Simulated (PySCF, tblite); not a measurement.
**C4H6BCl2N: geometry, infrared bands and NMR shifts**

Aim: predict the infrared bands and NMR shifts of C4H6BCl2N (`CC(C)(C#N)B(Cl)Cl`).

Computed with tblite 0.8.0 and PySCF 2.14.0, with density-fitted response routines of our own, on a single molecule in the gas phase. Atoms count from 0, in the outputs and in this text.

## (1) The starting structure

14 atoms, charge 0, multiplicity 1; geometry from: force field or distance geometry start.

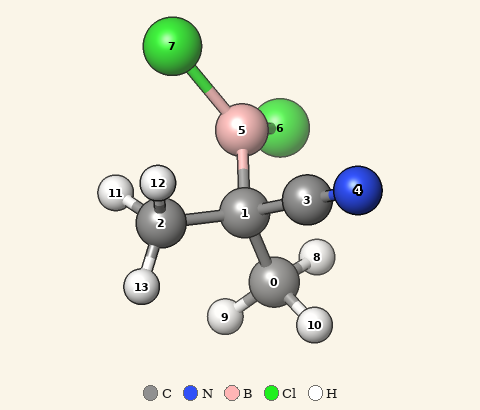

As it starts; carbon grey, nitrogen blue, boron pink, chlorine green, hydrogen white, atoms numbered; sticks join atoms by distance.

## (2) Optimising the geometry with GFN2-xTB

Job settings and geometry (Å):

```
{"job": {"kind": "relax", "xc": "GFN2-xTB", "basis": "xTB"}, "charge": 0, "multiplicity": 1}
C      0.177700    -1.309800    -0.623800
C     -0.062900    -0.076300     0.184900
C     -1.168800     0.790100    -0.283100
C     -0.246500    -0.507100     1.572300
N     -0.398300    -0.865900     2.678900
B      1.239200     0.833300     0.175300
Cl     2.785600     0.249000    -0.628500
Cl     1.074300     2.642100     0.484700
H      1.262300    -1.572800    -0.570100
H     -0.096300    -1.229500    -1.688200
H     -0.336400    -2.194300    -0.141900
H     -0.736900     1.571300    -0.969000
H     -1.522600     1.393700     0.605000
H     -1.971100     0.275700    -0.818500
```

The run is started by

```console
$ OMP_NUM_THREADS=1 python probes_run.py task.json out
```

This one command runs all jobs of the session in turn.

Output:

```text
step      E/eV     max force
  0    -676.72724    3.619
  1    -676.77385   12.116
  2    -677.19597    2.029
  3    -677.30303    0.968
  4    -677.35723    0.450
  5    -677.38835    0.681
  6    -677.41745    0.597
  7    -677.44923    0.469
  8    -677.46853    0.429
  9    -677.48836    0.501
 10    -677.50588    0.374
 11    -677.52100    0.295
 12    -677.53324    0.250
 13    -677.54365    0.301
 14    -677.55357    0.334
 15    -677.56301    0.251
 16    -677.57056    0.229
 17    -677.57594    0.159
 18    -677.57961    0.120
 19    -677.58226    0.134
 20    -677.58465    0.147
 21    -677.58735    0.159
 22    -677.59127    0.178
 23    -677.59726    0.208
 24    -677.60503    0.283
 25    -677.61327    0.240
 26    -677.61980    0.173
 27    -677.62445    0.160
 28    -677.62872    0.124
 29    -677.63207    0.123
 30    -677.63452    0.161
 31    -677.63626    0.098
 32    -677.63809    0.154
 33    -677.63906    0.104
 34    -677.64010    0.088
 35    -677.64147    0.133
 36    -677.64364    0.178
 37    -677.64600    0.179
 38    -677.64913    0.119
 39    -677.65315    0.146
 40    -677.65766    0.156
 41    -677.66155    0.163
 42    -677.66219    0.120
 43    -677.66437    0.099
 44    -677.66524    0.061
 45    -677.66579    0.039
 46    -677.66599    0.038
 47    -677.66619    0.034
 48    -677.66634    0.023
 49    -677.66646    0.022
 50    -677.66655    0.026
 51    -677.66664    0.024
 52    -677.66675    0.021
 53    -677.66687    0.021
 54    -677.66697    0.020
 55    -677.66707    0.027
 56    -677.66719    0.030
 57    -677.66731    0.026
 58    -677.66740    0.017
 59    -677.66745    0.018
 60    -677.66749    0.014
 61    -677.66752    0.011
 62    -677.66755    0.008
```

Step by step: (not every step is listed)

```csv
step,energy from step 0 (eV),largest force (eV/Å)
0,0.0000,3.6186
1,-0.0466,12.1165
2,-0.4687,2.0290
3,-0.5758,0.9684
4,-0.6300,0.4496
5,-0.6611,0.6814
6,-0.6902,0.5968
7,-0.7220,0.4687
8,-0.7413,0.4290
12,-0.8060,0.2497
16,-0.8433,0.2290
20,-0.8574,0.1469
24,-0.8778,0.2827
28,-0.9015,0.1244
32,-0.9108,0.1538
36,-0.9164,0.1777
40,-0.9304,0.1559
44,-0.9380,0.0608
48,-0.9391,0.0228
52,-0.9395,0.0206
56,-0.9399,0.0300
57,-0.9401,0.0260
58,-0.9402,0.0168
59,-0.9402,0.0182
60,-0.9402,0.0136
61,-0.9403,0.0112
62,-0.9403,0.0083
```

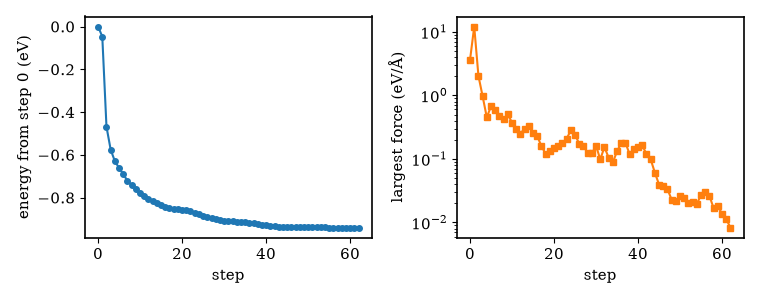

Energy and largest force along the relaxation.

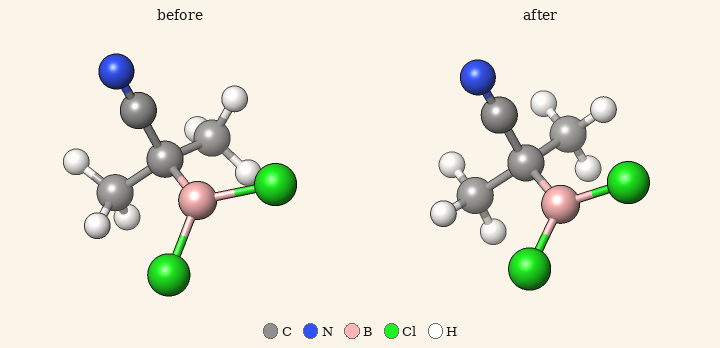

Before and after, at one scale.

Distances of close pairs at the start and the end, largest changes first:

```csv
bond,before (Å),after (Å),change (Å)
B5–Cl7,1.842,1.714,-0.128
B5–Cl6,1.838,1.712,-0.126
C1–C2,1.481,1.543,+0.062
C0–C1,1.494,1.540,+0.046
C2–H12,1.131,1.087,-0.044
C0–H10,1.131,1.088,-0.043
C2–H11,1.126,1.087,-0.038
C1–B5,1.588,1.620,+0.032
```

The next job starts from the end point, and lists it.

## (3) Vibrational analysis with GFN2-xTB

Job settings and geometry (Å):

```
{"job": {"kind": "ir", "xc": "GFN2-xTB", "basis": "xTB"}, "charge": 0, "multiplicity": 1}
C      0.195363    -1.283653    -0.705319
C      0.033743    -0.015651     0.153568
C     -1.253933     0.729395    -0.254080
C     -0.128691    -0.442417     1.532085
N     -0.266207    -0.791819     2.611640
B      1.339635     0.943220     0.140889
Cl     2.861288     0.350358    -0.372304
Cl     1.224040     2.561697     0.693834
H      1.065086    -1.855141    -0.391740
H      0.319171    -1.007892    -1.749616
H     -0.686221    -1.913871    -0.610235
H     -1.182391     1.041047    -1.293304
H     -1.406132     1.609786     0.364903
H     -2.115428     0.074468    -0.142488
```

Output:

```text
mode    cm-1     km/mol
  1      10.6      1.38
  2      91.0      3.78
  3     148.5      3.29
  4     174.0      0.62
  5     185.5      0.36
  6     190.4      1.12
  7     235.4      5.92
  8     267.1      1.25
  9     320.0      0.40
 10     341.2      0.40
 11     423.1      1.89
 12     478.2     10.96
 13     549.7      2.70
 14     582.5      2.55
 15     781.1    121.60
 16     805.5      6.90
 17     915.1    109.90
 18     967.6     39.96
 19     971.6      3.99
 20    1026.4      1.19
 21    1150.5      3.49
 22    1173.8      7.14
 23    1206.2      2.84
 24    1399.1      8.43
 25    1415.9      6.85
 26    1481.1      2.02
 27    1484.0      5.18
 28    1490.9     10.79
 29    1496.7     19.47
 30    2397.5    196.20
 31    3034.8      1.79
 32    3037.8     43.63
 33    3040.1      2.47
 34    3044.4     24.67
 35    3051.8     10.34
 36    3052.9     20.54
```

Which atoms move in the most intense modes:

```
cm⁻¹  km/mol                                  atoms
 781   121.6                                B5 85 %
 915   109.9                       B5 34 %, C1 19 %
 968    40.0     H8 24 %, C1 20 %, C2 14 %, C0 12 %
1497    19.5  H8 24 %, H12 22 %, H10 18 %, H13 18 %
2398   196.2                       C3 59 %, N4 40 %
3038    43.6           H10 57 %, H13 19 %, H11 12 %
3044    24.7                      H9 56 %, H11 26 %
3053    20.5                      H8 50 %, H12 36 %
```

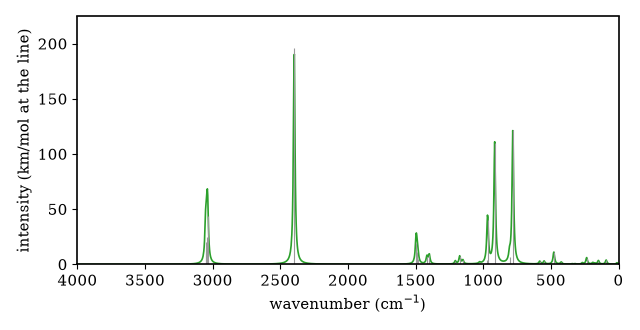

The infrared spectrum from these modes, unscaled. Lines are broadened to a width of 14 cm⁻¹ (Lorentzian).

## (4) Nuclear shieldings: PBE0/pcSseg-1

The job, as its differences from that of step 3:

```diff
@@ -1,2 +1,2 @@
-{"job": {"kind": "ir", "xc": "GFN2-xTB", "basis": "xTB"}, "charge": 0, "multiplicity": 1}
+{"job": {"kind": "nmr", "xc": "PBE0", "basis": "pcSseg-1"}, "charge": 0, "multiplicity": 1}
 C      0.195363    -1.283653    -0.705319
```

Level: GIAO PBE0/pcSseg-1 NMR shielding, non-relativistic, gas phase.

Output:

```text
coarse grid: 13464 points
cycle   1  E = -1155.3432281824  dE =  1.036e+00  |g| = 5.129e-01  |ddm| = 3.405e+00
cycle   2  E = -1155.1895892506  dE =  1.536e-01  |g| = 9.915e-01  |ddm| = 1.254e+00
cycle   3  E = -1155.4049893738  dE = -2.154e-01  |g| = 1.609e-01  |ddm| = 8.472e-01
cycle   4  E = -1155.4106629643  dE = -5.674e-03  |g| = 4.473e-02  |ddm| = 1.406e-01
cycle   5  E = -1155.4110817502  dE = -4.188e-04  |g| = 1.211e-02  |ddm| = 4.671e-02
cycle   6  E = -1155.4111198245  dE = -3.807e-05  |g| = 2.701e-03  |ddm| = 1.515e-02
cycle   7  E = -1155.4111215033  dE = -1.679e-06  |g| = 9.798e-04  |ddm| = 3.319e-03
final grid: 122760 points
cycle   8  E = -1155.4536883901  dE = -4.470e-05  |g| = 8.024e-03  |ddm| = 3.224e-02
cycle   9  E = -1155.4536826497  dE =  5.740e-06  |g| = 9.021e-03  |ddm| = 1.445e-02
cycle  10  E = -1155.4537027399  dE = -2.009e-05  |g| = 2.023e-03  |ddm| = 8.548e-03
cycle  11  E = -1155.4537034526  dE = -7.127e-07  |g| = 8.491e-04  |ddm| = 1.983e-03
cycle  12  E = -1155.4537035988  dE = -1.462e-07  |g| = 1.155e-04  |ddm| = 5.855e-04
cycle  13  E = -1155.4537036016  dE = -2.845e-09  |g| = 3.605e-05  |ddm| = 1.237e-04
cycle  14  E = -1155.4537036020  dE = -3.160e-10  |g| = 9.991e-06  |ddm| = 4.214e-05
converged SCF energy = -1155.4537036020

GIAO shielding tensors (ppm)
atom      isotropic    diamagn.    paramagn.     s11        s22        s33       span
  0 C      159.391     245.553     -86.162    144.518    152.391    181.265     36.747
  1 C      159.762     248.124     -88.362    145.876    162.139    171.271     25.395
  2 C      159.413     245.742     -86.329    141.100    153.589    183.550     42.450
  3 C       60.429     261.392    -200.962    -62.700    -51.610    295.598    358.297
  4 N      -32.712     340.547    -373.259   -198.788   -183.501    284.152    482.940
  5 B       39.416     189.576    -150.160      9.851     26.495     81.902     72.051
  6 Cl     663.967    1147.312    -483.345    367.941    690.120    933.840    565.899
  7 Cl     669.452    1147.260    -477.808    366.587    706.313    935.455    568.868
  8 H       29.632      29.760      -0.129     25.062     29.120     34.713      9.651
  9 H       30.579      30.014       0.564     27.052     28.107     36.578      9.526
 10 H       30.238      29.736       0.503     25.937     28.495     36.284     10.347
 11 H       30.702      29.906       0.797     27.328     27.766     37.013      9.685
 12 H       29.544      29.732      -0.188     24.558     29.584     34.490      9.932
 13 H       30.185      29.746       0.439     26.068     28.268     36.220     10.152
```

Wall time 49 s (1 thread of Arm Neoverse N1, shared host); peak memory 0.82 GiB.

Shifts follow as δ = σ(reference) − σ, with reference shieldings (ppm) from runs at the same level and on the same kind of geometry: 1H TMS 31.72, 13C TMS 186.9, 15N NH3 267.7, 11B BF3·OEt2 100.1, 35Cl HCl 950. The references are single molecules in the gas phase, so shifts against H2O, NH3, PH3, H3PO4 or CFCl3 are not on the usual liquid scales and can be off by tens of ppm. Atoms listed in one row are averaged.

| atoms | environment | σ (ppm) | δ (ppm) | δ scaled to CDCl3 |
| --- | --- | --- | --- | --- |
| C3 | nitrile carbon | 60.4 | 126.5 | 121.5 |
| C0, C2 | methyl carbon | 159.4 | 27.5 | 24.9 |
| C1 | fully substituted sp3 carbon bonded to B, α to a nitrile | 159.8 | 27.2 | 24.6 |
| H8, H9, H10, H11, H12, H13 | hydrogen on a methyl carbon | 30.15 | 1.57 | 1.59 |
| N4 | nitrile nitrogen | -32.7 | 300.4 | – |
| B5 | boron bonded to C, 2 Cl | 39.4 | 60.7 | – |
| Cl6, Cl7 | chlorine bonded to B | 667 | 283 | – |

The scaled column applies a straight-line fit of computed shieldings to shifts measured in CDCl3, with any fitted terms for Cl, Br or S neighbours (root-mean-square error 0.16 ppm for H, 1.9 ppm for C).

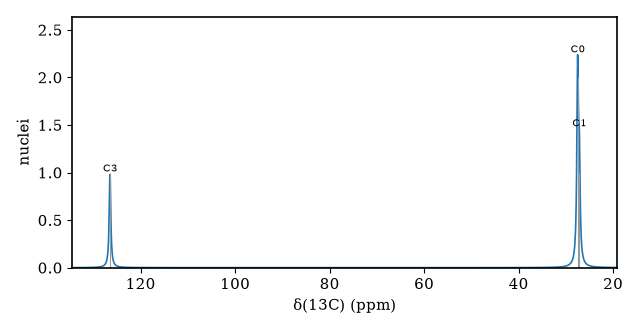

13C lines at the computed shifts, without couplings. Lines are broadened to a width of 0.40 ppm (Lorentzian).

Charges from the same density, by scheme (e):

| atoms | Mulliken | IAO | Hirshfeld | ESP fit |
| --- | --- | --- | --- | --- |
| C0, C2 | -0.15 | -0.40 | -0.11 | -0.54 |
| C1 | -0.70 | -0.13 | -0.03 | 0.53 |
| C3 | 0.17 | 0.14 | 0.08 | 0.24 |
| N4 | -0.23 | -0.25 | -0.23 | -0.45 |
| B5 | 0.55 | 0.15 | 0.18 | 0.04 |
| Cl6, Cl7 | -0.14 | -0.01 | -0.02 | -0.06 |

Mulliken charges:

C0 -0.14; C1 -0.70; C2 -0.15; C3 0.17; N4 -0.23; B5 0.55; Cl6 -0.14; Cl7 -0.14; H8 0.14; H9 0.12; H10 0.13; H11 0.12; H12 0.14; H13 0.13

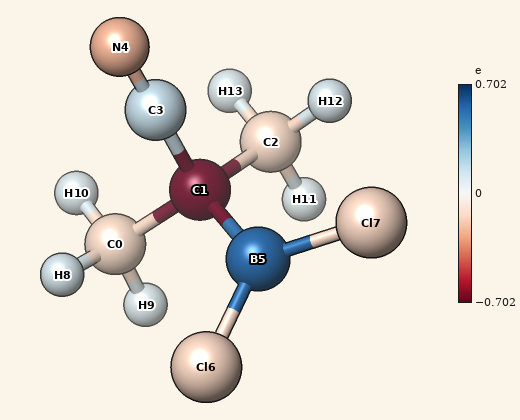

Mulliken charges, as colours on the atoms.

Mayer bond orders: C0–C1 1.02, C1–C2 1.01, C1–C3 0.95, C3–N4 3.05, C1–B5 0.85, B5–Cl6 1.22, B5–Cl7 1.21.

## (5) Outcome

| quantity | value |
| --- | --- |
| strongest single infrared mode (GFN2-xTB) | 2398 cm⁻¹, 196 km/mol |
| zero-point energy (GFN2-xTB) | 60.6 kcal/mol |
| 13C shifts against TMS (PBE0/pcSseg-1, means over atoms taken as alike) | 126.5, 27.5, 27.2 ppm |
| 1H shifts against TMS (PBE0/pcSseg-1, means over atoms taken as alike) | 1.57 ppm |
| 15N shifts against NH3 (PBE0/pcSseg-1) | 300.4 ppm |
| 11B shifts against BF3·OEt2 (PBE0/pcSseg-1) | 60.7 ppm |
| 35Cl shifts against HCl (PBE0/pcSseg-1, means over atoms taken as alike) | 283 ppm |

**Reading.** Over 62 steps the energy fell by 0.940 eV; of the close pairs, B5–Cl7 changed most, 1.842 to 1.714 Å. No mode is imaginary among the 36: a minimum at this level. The strongest single mode, at 2398 cm⁻¹, moves mainly C3 and N4. GFN2-xTB is a fitted tight-binding method: band positions and strengths are rough. Its intensities can rank the bands wrongly. At PBE0/pcSseg-1: Shielding is most anisotropic at Cl6, Cl7 (span 567 ppm, paramagnetic term -481 ppm).
